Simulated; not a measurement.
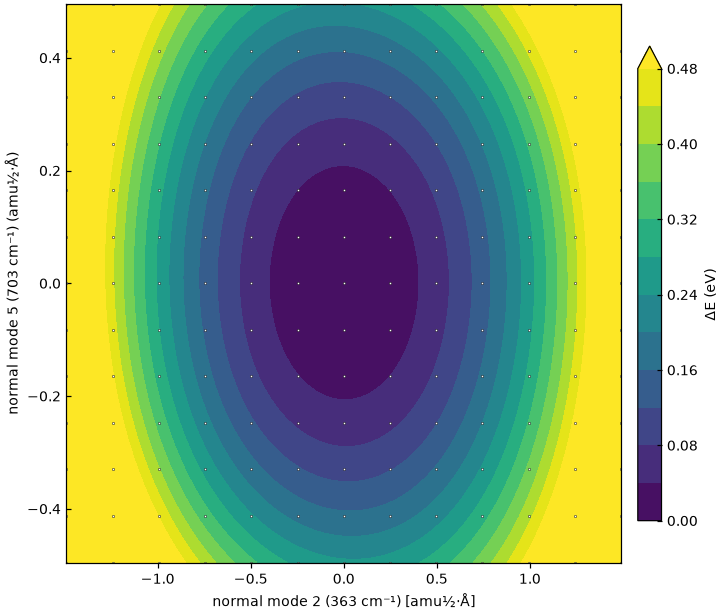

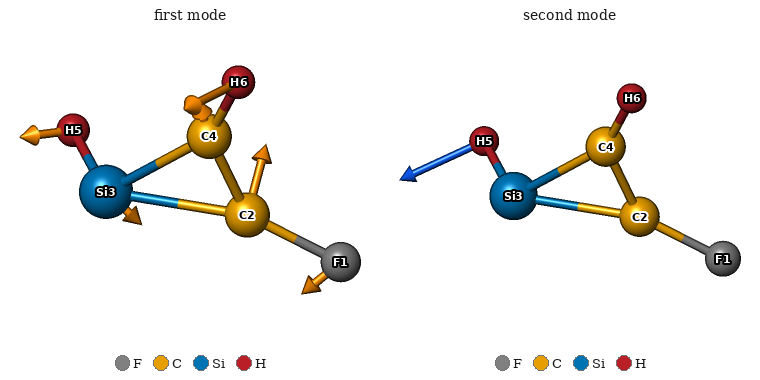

Energy landscape of C₂H₂FSi, spin multiplicity 2. Coordinates scanned: (1) normal mode 2 (363 cm⁻¹); (2) normal mode 5 (703 cm⁻¹). Nothing is relaxed (straight displacements along the two mass-weighted modes). The grid has 13 × 13 points. Energies are in eV, from the relaxed molecule at the same level. These are results of UKS PBE0-D4/def2-SVP, not measurements.

In the figure: filled contours, dots at the grid points, one colour for all values above the top of the scale. Between grid points the surface is interpolated. The second picture is the structure at the lowest point

**What does the map say about the system?**

The lowest grid point is at normal mode 2 (363 cm⁻¹) = 0.000 amu½·Å, normal mode 5 (703 cm⁻¹) = 0.000 amu½·Å, 0.00 eV from the relaxed molecule at the same level. No other kind of well shows on this grid. The highest grid point, normal mode 2 (363 cm⁻¹) = −1.490 amu½·Å, normal mode 5 (703 cm⁻¹) = −0.495 amu½·Å, lies 1.01 eV above the lowest.

Grid values (eV):

| normal mode 5 (703 cm⁻¹) ↓, normal mode 2 (363 cm⁻¹) → | −1.490 | −1.242 | −0.994 | −0.745 | −0.497 | −0.248 | 0.000 | 0.248 | 0.497 | 0.745 | 0.994 | 1.242 | 1.490 |
| --- | --- | --- | --- | --- | --- | --- | --- | --- | --- | --- | --- | --- | --- |
| 0.495 | 0.87 | 0.65 | 0.48 | 0.36 | 0.29 | 0.25 | 0.24 | 0.26 | 0.31 | 0.40 | 0.53 | 0.71 | 0.94 |
| 0.413 | 0.80 | 0.58 | 0.42 | 0.30 | 0.22 | 0.17 | 0.16 | 0.18 | 0.23 | 0.32 | 0.45 | 0.62 | 0.85 |
| 0.330 | 0.75 | 0.53 | 0.36 | 0.24 | 0.16 | 0.11 | 0.10 | 0.12 | 0.17 | 0.25 | 0.38 | 0.55 | 0.77 |
| 0.248 | 0.71 | 0.49 | 0.32 | 0.20 | 0.12 | 0.07 | 0.06 | 0.07 | 0.12 | 0.20 | 0.32 | 0.49 | 0.72 |
| 0.165 | 0.69 | 0.46 | 0.29 | 0.17 | 0.09 | 0.04 | 0.02 | 0.04 | 0.09 | 0.17 | 0.29 | 0.46 | 0.68 |
| 0.083 | 0.67 | 0.45 | 0.28 | 0.15 | 0.07 | 0.02 | 0.01 | 0.02 | 0.07 | 0.15 | 0.27 | 0.43 | 0.65 |
| 0.000 | 0.67 | 0.45 | 0.27 | 0.15 | 0.06 | 0.02 | 0.00 | 0.01 | 0.06 | 0.14 | 0.26 | 0.43 | 0.65 |
| −0.083 | 0.69 | 0.46 | 0.28 | 0.15 | 0.07 | 0.02 | 0.01 | 0.02 | 0.07 | 0.15 | 0.27 | 0.44 | 0.65 |
| −0.165 | 0.72 | 0.48 | 0.31 | 0.18 | 0.09 | 0.04 | 0.03 | 0.04 | 0.09 | 0.17 | 0.29 | 0.46 | 0.68 |
| −0.248 | 0.77 | 0.53 | 0.35 | 0.21 | 0.13 | 0.07 | 0.06 | 0.07 | 0.12 | 0.20 | 0.32 | 0.49 | 0.71 |
| −0.330 | 0.83 | 0.59 | 0.40 | 0.27 | 0.18 | 0.12 | 0.11 | 0.12 | 0.16 | 0.25 | 0.37 | 0.54 | 0.76 |
| −0.413 | 0.91 | 0.67 | 0.48 | 0.34 | 0.24 | 0.19 | 0.17 | 0.18 | 0.22 | 0.31 | 0.43 | 0.60 | 0.82 |
| −0.495 | 1.01 | 0.76 | 0.57 | 0.43 | 0.33 | 0.27 | 0.25 | 0.26 | 0.30 | 0.38 | 0.50 | 0.67 | 0.90 |

The input of one point:

```yaml
crystal:
  periodic: [false, false, false]
  atoms:
    - { symbol: F, position_ang: [-1.482967, -1.453968, -0.105825] }
    - { symbol: C, position_ang: [-0.557553, -0.528921, -0.20165] }
    - { symbol: Si, position_ang: [1.007854, 0.181421, -0.790355] }
    - { symbol: C, position_ang: [-0.385295, 0.693342, 0.310512] }
    - { symbol: H, position_ang: [2.324292, -0.27262, -0.193054] }
    - { symbol: H, position_ang: [-0.906319, 1.380746, 0.980373] }
magnetization:
  spin_polarized: true
  initial_magnetization: 1
basis:
  gaussian: { orbitals: def2-SVP }
hamiltonian:
  xc: pbe0
  dispersion: d4
output:
  forces: true
```

The whole map (169 points run) took 12 min on 1 thread of Intel(R) Xeon(R) Platinum 8375C CPU @ 2.90GHz (Ice Lake), on a shared host.
